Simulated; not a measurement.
**Molecular dynamics of CH$_{7}$GaO (part 1 of 4)**

CH$_{7}$GaO, computed with RKS PBE0/def2-SVP.

It belongs to a series of runs on one base structure; here: dynamics from the highest image of the converged band.

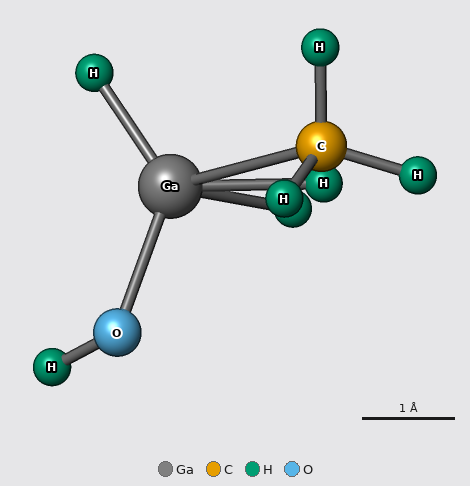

**Figure 1.** The input geometry (ball-and-stick view, seen at a tilt). Sticks mark near contacts. Bond lengths as drawn: C–Ga 2.16 Å, C–H 1.10 Å, Ga–H 1.55 to 1.77 Å, Ga–O 1.80 Å and H–O 0.96 Å.

Input
```yaml
crystal:
  periodic: [false, false, false]
  atoms:
    - { symbol: Ga, position_ang: [-0.02931, -0.524729, 0.144745] }
    - { symbol: C, position_ang: [-0.018032, -0.061265, 2.249729] }
    - { symbol: H, position_ang: [-0.469157, -0.635988, 3.076905] }
    - { symbol: H, position_ang: [1.012766, 0.19187, 2.533386] }
    - { symbol: H, position_ang: [-0.633428, 0.847956, 2.151056] }
    - { symbol: H, position_ang: [1.361392, -0.458303, -0.532334] }
    - { symbol: O, position_ang: [-1.588133, 0.167246, -0.416915] }
    - { symbol: H, position_ang: [-1.783737, -0.004236, -1.342831] }
    - { symbol: H, position_ang: [-0.308827, -2.14597, 0.791116] }
    - { symbol: H, position_ang: [-0.224132, -1.382383, 1.573147] }
basis:
  gaussian: { orbitals: def2-SVP }
hamiltonian:
  xc: pbe0
md:
  timestep: 0.5
  n_steps: 200
  ensemble: nve
  temperature: 100.0
  initial_velocities: maxwell_boltzmann
  seed: 10639
```

Launch command:
```bash
dft run input.yaml --threads 2 --pin off --max-ram 3072MiB --backend cpu --events-out ev --progress --plain --runs-dir out
```

The program's output
```
Engine: dft, aarch64-unknown-linux-gnu
Functional definition: PBE0
  parameter a = 0.25
  parameter kappa = 0.804
  parameter beta = 0.06672455060314922
  exchange = (1 - a)*pbe_x(kappa = kappa, mu = beta*pi^2/3) + a*exact_x
  correlation = pbe_c(beta = beta)
1031 factors; integrals over basis functions are off by at most 3.1e-4 eV
mean field evaluation 1: about -55546.3501 eV, gradient 6.6e1 eV
mean field evaluation 2: about -55527.0628 eV, gradient 1.2e2 eV
mean field evaluation 4: about -55554.7564 eV, gradient 6.5e0 eV
mean field evaluation 8: about -55554.8642 eV, gradient 3.9e-2 eV
mean field -55554.86417075 eV, -2041.6036018355 hartree, gradient 1.3e-5 eV, S^2 0.000000; 0 other end points of the search recorded, 0 dependent functions left out
the calculation of the forces begins
reference -55554.86420072 eV, -2041.6036029371 hartree; 26, 26 occupied and 69, 69 virtual orbitals, 1031 factors
md step     0: t =     0.00 fs  T =   100.0 K  F+E_penalty+E_count = -55554.86417075 eV  E_kin = 0.103408 eV  conserved = -55554.76076275 eV  (26 SCF iters)
these checks for a lower state are left out or cut short: starts, cluster_reference, orbital_swaps, neighbouring_geometries, increment
1031 factors; integrals over basis functions are off by at most 3.1e-4 eV
mean field evaluation 16: about -55554.8522 eV, gradient 5.9e-1 eV
mean field -55554.86213701 eV, -2041.6035270972 hartree, gradient 7.0e-5 eV, S^2 0.000000; 0 other end points of the search recorded, 0 dependent functions left out
the calculation of the forces begins
reference -55554.86216699 eV, -2041.6035281989 hartree; 26, 26 occupied and 69, 69 virtual orbitals, 1031 factors
md step     1: t =     0.50 fs  T =    98.0 K  F+E_penalty+E_count = -55554.86213701 eV  E_kin = 0.101390 eV  conserved = -55554.76074680 eV  (26 SCF iters)
[... from here on the SCF iterations and repeated set-up lines of each step are left out, up to the last step ...]
md step     2: t =     1.00 fs  T =    92.5 K  F+E_penalty+E_count = -55554.85636045 eV  E_kin = 0.095666 eV  conserved = -55554.76069424 eV  (26 SCF iters)
md step     3: t =     1.50 fs  T =    84.2 K  F+E_penalty+E_count = -55554.84768424 eV  E_kin = 0.087068 eV  conserved = -55554.76061637 eV  (23 SCF iters)
md step     4: t =     2.00 fs  T =    74.3 K  F+E_penalty+E_count = -55554.83734956 eV  E_kin = 0.076820 eV  conserved = -55554.76052999 eV  (24 SCF iters)
md step     5: t =     2.50 fs  T =    64.1 K  F+E_penalty+E_count = -55554.82672627 eV  E_kin = 0.066273 eV  conserved = -55554.76045347 eV  (24 SCF iters)
md step     6: t =     3.00 fs  T =    54.8 K  F+E_penalty+E_count = -55554.81702656 eV  E_kin = 0.056626 eV  conserved = -55554.76040083 eV  (22 SCF iters)
md step     7: t =     3.50 fs  T =    47.1 K  F+E_penalty+E_count = -55554.80908716 eV  E_kin = 0.048709 eV  conserved = -55554.76037811 eV  (24 SCF iters)
md step     8: t =     4.00 fs  T =    41.5 K  F+E_penalty+E_count = -55554.80327523 eV  E_kin = 0.042892 eV  conserved = -55554.76038276 eV  (24 SCF iters)
md step     9: t =     4.50 fs  T =    37.8 K  F+E_penalty+E_count = -55554.79952613 eV  E_kin = 0.039120 eV  conserved = -55554.76040615 eV  (24 SCF iters)
md step    10: t =     5.00 fs  T =    35.8 K  F+E_penalty+E_count = -55554.79747653 eV  E_kin = 0.037039 eV  conserved = -55554.76043747 eV  (24 SCF iters)
md step    11: t =     5.50 fs  T =    35.0 K  F+E_penalty+E_count = -55554.79663348 eV  E_kin = 0.036166 eV  conserved = -55554.76046700 eV  (24 SCF iters)
md step    12: t =     6.00 fs  T =    34.8 K  F+E_penalty+E_count = -55554.79652410 eV  E_kin = 0.036035 eV  conserved = -55554.76048884 eV  (24 SCF iters)
md step    13: t =     6.50 fs  T =    35.1 K  F+E_penalty+E_count = -55554.79678957 eV  E_kin = 0.036289 eV  conserved = -55554.76050105 eV  (23 SCF iters)
md step    14: t =     7.00 fs  T =    35.5 K  F+E_penalty+E_count = -55554.79721595 eV  E_kin = 0.036711 eV  conserved = -55554.76050497 eV  (24 SCF iters)
md step    15: t =     7.50 fs  T =    36.0 K  F+E_penalty+E_count = -55554.79771442 eV  E_kin = 0.037210 eV  conserved = -55554.76050410 eV  (24 SCF iters)
md step    16: t =     8.00 fs  T =    36.5 K  F+E_penalty+E_count = -55554.79827292 eV  E_kin = 0.037771 eV  conserved = -55554.76050154 eV  (24 SCF iters)
md step    17: t =     8.50 fs  T =    37.1 K  F+E_penalty+E_count = -55554.79890695 eV  E_kin = 0.038407 eV  conserved = -55554.76049974 eV  (23 SCF iters)
md step    18: t =     9.00 fs  T =    37.8 K  F+E_penalty+E_count = -55554.79962428 eV  E_kin = 0.039125 eV  conserved = -55554.76049925 eV  (24 SCF iters)
md step    19: t =     9.50 fs  T =    38.6 K  F+E_penalty+E_count = -55554.80041640 eV  E_kin = 0.039917 eV  conserved = -55554.76049907 eV  (24 SCF iters)
md step    20: t =    10.00 fs  T =    39.4 K  F+E_penalty+E_count = -55554.80127582 eV  E_kin = 0.040779 eV  conserved = -55554.76049683 eV  (24 SCF iters)
md step    21: t =    10.50 fs  T =    40.4 K  F+E_penalty+E_count = -55554.80223379 eV  E_kin = 0.041744 eV  conserved = -55554.76048974 eV  (27 SCF iters)
md step    22: t =    11.00 fs  T =    41.5 K  F+E_penalty+E_count = -55554.80340296 eV  E_kin = 0.042927 eV  conserved = -55554.76047586 eV  (23 SCF iters)
md step    23: t =    11.50 fs  T =    43.1 K  F+E_penalty+E_count = -55554.80500391 eV  E_kin = 0.044548 eV  conserved = -55554.76045586 eV  (24 SCF iters)
md step    24: t =    12.00 fs  T =    45.4 K  F+E_penalty+E_count = -55554.80735177 eV  E_kin = 0.046918 eV  conserved = -55554.76043388 eV  (23 SCF iters)
md step    25: t =    12.50 fs  T =    48.7 K  F+E_penalty+E_count = -55554.81078978 eV  E_kin = 0.050373 eV  conserved = -55554.76041709 eV  (23 SCF iters)
md step    26: t =    13.00 fs  T =    53.3 K  F+E_penalty+E_count = -55554.81557761 eV  E_kin = 0.055164 eV  conserved = -55554.76041336 eV  (23 SCF iters)
md step    27: t =    13.50 fs  T =    59.3 K  F+E_penalty+E_count = -55554.82176990 eV  E_kin = 0.061342 eV  conserved = -55554.76042801 eV  (24 SCF iters)
md step    28: t =    14.00 fs  T =    66.4 K  F+E_penalty+E_count = -55554.82913625 eV  E_kin = 0.068675 eV  conserved = -55554.76046082 eV  (24 SCF iters)
md step    29: t =    14.50 fs  T =    74.1 K  F+E_penalty+E_count = -55554.83716821 eV  E_kin = 0.076664 eV  conserved = -55554.76050470 eV  (23 SCF iters)
md step    30: t =    15.00 fs  T =    81.9 K  F+E_penalty+E_count = -55554.84519093 eV  E_kin = 0.084644 eV  conserved = -55554.76054725 eV  (24 SCF iters)
md step    31: t =    15.50 fs  T =    89.0 K  F+E_penalty+E_count = -55554.85255724 eV  E_kin = 0.091983 eV  conserved = -55554.76057402 eV  (26 SCF iters)
md step    32: t =    16.00 fs  T =    95.1 K  F+E_penalty+E_count = -55554.85887337 eV  E_kin = 0.098301 eV  conserved = -55554.76057203 eV  (27 SCF iters)
md step    33: t =    16.50 fs  T =   100.2 K  F+E_penalty+E_count = -55554.86419885 eV  E_kin = 0.103665 eV  conserved = -55554.76053403 eV  (26 SCF iters)
md step    34: t =    17.00 fs  T =   105.1 K  F+E_penalty+E_count = -55554.86916787 eV  E_kin = 0.108709 eV  conserved = -55554.76045839 eV  (26 SCF iters)
md step    35: t =    17.50 fs  T =   110.9 K  F+E_penalty+E_count = -55554.87501231 eV  E_kin = 0.114662 eV  conserved = -55554.76035033 eV  (25 SCF iters)
md step    36: t =    18.00 fs  T =   119.2 K  F+E_penalty+E_count = -55554.88347991 eV  E_kin = 0.123259 eV  conserved = -55554.76022047 eV  (25 SCF iters)
md step    37: t =    18.50 fs  T =   132.1 K  F+E_penalty+E_count = -55554.89666736 eV  E_kin = 0.136584 eV  conserved = -55554.76008377 eV  (25 SCF iters)
md step    38: t =    19.00 fs  T =   151.7 K  F+E_penalty+E_count = -55554.91679418 eV  E_kin = 0.156837 eV  conserved = -55554.75995708 eV  (25 SCF iters)
md step    39: t =    19.50 fs  T =   180.0 K  F+E_penalty+E_count = -55554.94594937 eV  E_kin = 0.186090 eV  conserved = -55554.75985948 eV  (25 SCF iters)
md step    40: t =    20.00 fs  T =   218.6 K  F+E_penalty+E_count = -55554.98581787 eV  E_kin = 0.226005 eV  conserved = -55554.75981329 eV  (25 SCF iters)
md step    41: t =    20.50 fs  T =   268.4 K  F+E_penalty+E_count = -55555.03736400 eV  E_kin = 0.277514 eV  conserved = -55554.75985042 eV  (25 SCF iters)
md step    42: t =    21.00 fs  T =   329.2 K  F+E_penalty+E_count = -55555.10039192 eV  E_kin = 0.340372 eV  conserved = -55554.76002003 eV  (25 SCF iters)
md step    43: t =    21.50 fs  T =   398.9 K  F+E_penalty+E_count = -55555.17287548 eV  E_kin = 0.412482 eV  conserved = -55554.76039349 eV  (25 SCF iters)
md step    44: t =    22.00 fs  T =   472.8 K  F+E_penalty+E_count = -55555.25000466 eV  E_kin = 0.488952 eV  conserved = -55554.76105313 eV  (25 SCF iters)
md step    45: t =    22.50 fs  T =   542.6 K  F+E_penalty+E_count = -55555.32315679 eV  E_kin = 0.561116 eV  conserved = -55554.76204060 eV  (24 SCF iters)
md step    46: t =    23.00 fs  T =   596.1 K  F+E_penalty+E_count = -55555.37960901 eV  E_kin = 0.616369 eV  conserved = -55554.76323991 eV  (25 SCF iters)
md step    47: t =    23.50 fs  T =   619.4 K  F+E_penalty+E_count = -55555.40471394 eV  E_kin = 0.640496 eV  conserved = -55554.76421800 eV  (25 SCF iters)
md step    48: t =    24.00 fs  T =   603.9 K  F+E_penalty+E_count = -55555.38864583 eV  E_kin = 0.624447 eV  conserved = -55554.76419864 eV  (25 SCF iters)
md step    49: t =    24.50 fs  T =   556.0 K  F+E_penalty+E_count = -55555.33748204 eV  E_kin = 0.574960 eV  conserved = -55554.76252178 eV  (24 SCF iters)
md step    50: t =    25.00 fs  T =   504.5 K  F+E_penalty+E_count = -55555.28131056 eV  E_kin = 0.521663 eV  conserved = -55554.75964764 eV  (24 SCF iters)
md step    51: t =    25.50 fs  T =   491.2 K  F+E_penalty+E_count = -55555.26548831 eV  E_kin = 0.507909 eV  conserved = -55554.75757884 eV  (25 SCF iters)
md step    52: t =    26.00 fs  T =   544.4 K  F+E_penalty+E_count = -55555.32118288 eV  E_kin = 0.563001 eV  conserved = -55554.75818178 eV  (25 SCF iters)
md step    53: t =    26.50 fs  T =   656.0 K  F+E_penalty+E_count = -55555.43934873 eV  E_kin = 0.678382 eV  conserved = -55554.76096716 eV  (25 SCF iters)
md step    54: t =    27.00 fs  T =   787.1 K  F+E_penalty+E_count = -55555.57758633 eV  E_kin = 0.813880 eV  conserved = -55554.76370658 eV  (25 SCF iters)
md step    55: t =    27.50 fs  T =   896.4 K  F+E_penalty+E_count = -55555.69182144 eV  E_kin = 0.926941 eV  conserved = -55554.76488050 eV  (25 SCF iters)
md step    56: t =    28.00 fs  T =   962.4 K  F+E_penalty+E_count = -55555.75969766 eV  E_kin = 0.995160 eV  conserved = -55554.76453742 eV  (25 SCF iters)
md step    57: t =    28.50 fs  T =   984.9 K  F+E_penalty+E_count = -55555.78195124 eV  E_kin = 1.018500 eV  conserved = -55554.76345126 eV  (25 SCF iters)
md step    58: t =    29.00 fs  T =   976.5 K  F+E_penalty+E_count = -55555.77202716 eV  E_kin = 1.009748 eV  conserved = -55554.76227883 eV  (25 SCF iters)
md step    59: t =    29.50 fs  T =   952.4 K  F+E_penalty+E_count = -55555.74621013 eV  E_kin = 0.984885 eV  conserved = -55554.76132481 eV  (25 SCF iters)
md step    60: t =    30.00 fs  T =   926.3 K  F+E_penalty+E_count = -55555.71850536 eV  E_kin = 0.957859 eV  conserved = -55554.76064637 eV  (25 SCF iters)
md step    61: t =    30.50 fs  T =   908.1 K  F+E_penalty+E_count = -55555.69926035 eV  E_kin = 0.939064 eV  conserved = -55554.76019666 eV  (25 SCF iters)
md step    62: t =    31.00 fs  T =   904.8 K  F+E_penalty+E_count = -55555.69551766 eV  E_kin = 0.935602 eV  conserved = -55554.75991555 eV  (25 SCF iters)
md step    63: t =    31.50 fs  T =   920.6 K  F+E_penalty+E_count = -55555.71173493 eV  E_kin = 0.951970 eV  conserved = -55554.75976535 eV  (25 SCF iters)
md step    64: t =    32.00 fs  T =   957.9 K  F+E_penalty+E_count = -55555.75025822 eV  E_kin = 0.990516 eV  conserved = -55554.75974267 eV  (25 SCF iters)
md step    65: t =    32.50 fs  T =  1016.8 K  F+E_penalty+E_count = -55555.81134677 eV  E_kin = 1.051470 eV  conserved = -55554.75987631 eV  (26 SCF iters)
md step    66: t =    33.00 fs  T =  1095.2 K  F+E_penalty+E_count = -55555.89274380 eV  E_kin = 1.132522 eV  conserved = -55554.76022197 eV  (25 SCF iters)
md step    67: t =    33.50 fs  T =  1187.6 K  F+E_penalty+E_count = -55555.98888321 eV  E_kin = 1.228030 eV  conserved = -55554.76085371 eV  (25 SCF iters)
md step    68: t =    34.00 fs  T =  1284.3 K  F+E_penalty+E_count = -55556.08993805 eV  E_kin = 1.328110 eV  conserved = -55554.76182764 eV  (25 SCF iters)
md step    69: t =    34.50 fs  T =  1371.4 K  F+E_penalty+E_count = -55556.18124365 eV  E_kin = 1.418128 eV  conserved = -55554.76311599 eV  (25 SCF iters)
md step    70: t =    35.00 fs  T =  1430.9 K  F+E_penalty+E_count = -55556.24416745 eV  E_kin = 1.479682 eV  conserved = -55554.76448497 eV  (25 SCF iters)
md step    71: t =    35.50 fs  T =  1445.6 K  F+E_penalty+E_count = -55556.26023116 eV  E_kin = 1.494886 eV  conserved = -55554.76534520 eV  (25 SCF iters)
md step    72: t =    36.00 fs  T =  1407.5 K  F+E_penalty+E_count = -55556.22026822 eV  E_kin = 1.455451 eV  conserved = -55554.76481749 eV  (25 SCF iters)
md step    73: t =    36.50 fs  T =  1329.2 K  F+E_penalty+E_count = -55556.13690387 eV  E_kin = 1.374524 eV  conserved = -55554.76238022 eV  (25 SCF iters)
md step    74: t =    37.00 fs  T =  1248.7 K  F+E_penalty+E_count = -55556.05029954 eV  E_kin = 1.291305 eV  conserved = -55554.75899407 eV  (25 SCF iters)
md step    75: t =    37.50 fs  T =  1213.7 K  F+E_penalty+E_count = -55556.01216187 eV  E_kin = 1.255025 eV  conserved = -55554.75713713 eV  (25 SCF iters)
md step    76: t =    38.00 fs  T =  1249.0 K  F+E_penalty+E_count = -55556.05001030 eV  E_kin = 1.291565 eV  conserved = -55554.75844508 eV  (25 SCF iters)
md step    77: t =    38.50 fs  T =  1337.3 K  F+E_penalty+E_count = -55556.14454618 eV  E_kin = 1.382840 eV  conserved = -55554.76170633 eV  (25 SCF iters)
md step    78: t =    39.00 fs  T =  1433.1 K  F+E_penalty+E_count = -55556.24637269 eV  E_kin = 1.481972 eV  conserved = -55554.76440048 eV  (25 SCF iters)
md step    79: t =    39.50 fs  T =  1495.7 K  F+E_penalty+E_count = -55556.31200339 eV  E_kin = 1.546722 eV  conserved = -55554.76528110 eV  (26 SCF iters)
md step    80: t =    40.00 fs  T =  1507.7 K  F+E_penalty+E_count = -55556.32380631 eV  E_kin = 1.559121 eV  conserved = -55554.76468499 eV  (26 SCF iters)
md step    81: t =    40.50 fs  T =  1473.4 K  F+E_penalty+E_count = -55556.28711433 eV  E_kin = 1.523663 eV  conserved = -55554.76345084 eV  (26 SCF iters)
md step    82: t =    41.00 fs  T =  1408.4 K  F+E_penalty+E_count = -55556.21854930 eV  E_kin = 1.456372 eV  conserved = -55554.76217696 eV  (26 SCF iters)
md step    83: t =    41.50 fs  T =  1330.3 K  F+E_penalty+E_count = -55556.13677633 eV  E_kin = 1.375663 eV  conserved = -55554.76111380 eV  (27 SCF iters)
md step    84: t =    42.00 fs  T =  1255.0 K  F+E_penalty+E_count = -55556.05811105 eV  E_kin = 1.297800 eV  conserved = -55554.76031117 eV  (26 SCF iters)
md step    85: t =    42.50 fs  T =  1194.8 K  F+E_penalty+E_count = -55555.99525120 eV  E_kin = 1.235497 eV  conserved = -55554.75975427 eV  (25 SCF iters)
md step    86: t =    43.00 fs  T =  1158.3 K  F+E_penalty+E_count = -55555.95718544 eV  E_kin = 1.197758 eV  conserved = -55554.75942740 eV  (25 SCF iters)
md step    87: t =    43.50 fs  T =  1150.7 K  F+E_penalty+E_count = -55555.94921911 eV  E_kin = 1.189875 eV  conserved = -55554.75934397 eV  (25 SCF iters)
md step    88: t =    44.00 fs  T =  1173.2 K  F+E_penalty+E_count = -55555.97270511 eV  E_kin = 1.213162 eV  conserved = -55554.75954300 eV  (25 SCF iters)
md step    89: t =    44.50 fs  T =  1222.7 K  F+E_penalty+E_count = -55556.02445749 eV  E_kin = 1.264374 eV  conserved = -55554.76008312 eV  (25 SCF iters)
md step    90: t =    45.00 fs  T =  1291.0 K  F+E_penalty+E_count = -55556.09597042 eV  E_kin = 1.334950 eV  conserved = -55554.76102060 eV  (25 SCF iters)
md step    91: t =    45.50 fs  T =  1364.0 K  F+E_penalty+E_count = -55556.17281743 eV  E_kin = 1.410460 eV  conserved = -55554.76235707 eV  (23 SCF iters)
md step    92: t =    46.00 fs  T =  1422.7 K  F+E_penalty+E_count = -55556.23510540 eV  E_kin = 1.471185 eV  conserved = -55554.76392050 eV  (24 SCF iters)
md step    93: t =    46.50 fs  T =  1446.2 K  F+E_penalty+E_count = -55556.26071369 eV  E_kin = 1.495507 eV  conserved = -55554.76520662 eV  (24 SCF iters)
md step    94: t =    47.00 fs  T =  1419.8 K  F+E_penalty+E_count = -55556.23349633 eV  E_kin = 1.468177 eV  conserved = -55554.76531942 eV  (24 SCF iters)
md step    95: t =    47.50 fs  T =  1347.1 K  F+E_penalty+E_count = -55556.15646419 eV  E_kin = 1.393021 eV  conserved = -55554.76344336 eV  (24 SCF iters)
md step    96: t =    48.00 fs  T =  1259.2 K  F+E_penalty+E_count = -55556.06215659 eV  E_kin = 1.302144 eV  conserved = -55554.76001300 eV  (24 SCF iters)
md step    97: t =    48.50 fs  T =  1205.4 K  F+E_penalty+E_count = -55556.00384097 eV  E_kin = 1.246478 eV  conserved = -55554.75736335 eV  (24 SCF iters)
md step    98: t =    49.00 fs  T =  1221.5 K  F+E_penalty+E_count = -55556.02099260 eV  E_kin = 1.263158 eV  conserved = -55554.75783510 eV  (24 SCF iters)
md step    99: t =    49.50 fs  T =  1301.3 K  F+E_penalty+E_count = -55556.10661648 eV  E_kin = 1.345646 eV  conserved = -55554.76097041 eV  (24 SCF iters)
md step   100: t =    50.00 fs  T =  1401.6 K  F+E_penalty+E_count = -55556.21353602 eV  E_kin = 1.449405 eV  conserved = -55554.76413062 eV  (24 SCF iters)
md step   101: t =    50.50 fs  T =  1475.8 K  F+E_penalty+E_count = -55556.29162210 eV  E_kin = 1.526129 eV  conserved = -55554.76549266 eV  (24 SCF iters)
md step   102: t =    51.00 fs  T =  1499.5 K  F+E_penalty+E_count = -55556.31572160 eV  E_kin = 1.550629 eV  conserved = -55554.76509258 eV  (24 SCF iters)
md step   103: t =    51.50 fs  T =  1473.6 K  F+E_penalty+E_count = -55556.28756891 eV  E_kin = 1.523770 eV  conserved = -55554.76379849 eV  (24 SCF iters)
md step   104: t =    52.00 fs  T =  1413.6 K  F+E_penalty+E_count = -55556.22410710 eV  E_kin = 1.461765 eV  conserved = -55554.76234228 eV  (28 SCF iters)
md step   105: t =    52.50 fs  T =  1339.7 K  F+E_penalty+E_count = -55556.14639421 eV  E_kin = 1.385311 eV  conserved = -55554.76108315 eV  (28 SCF iters)
md step   106: t =    53.00 fs  T =  1270.1 K  F+E_penalty+E_count = -55556.07353492 eV  E_kin = 1.313400 eV  conserved = -55554.76013507 eV  (26 SCF iters)
```

The PBE0/def2-SVP dynamics run behind this (10 atoms in its input) needed 6.9 min (wall time) on 2 threads of Arm Neoverse V1, with a peak memory of 0.19 GiB. The host was shared, and the program was a development build.
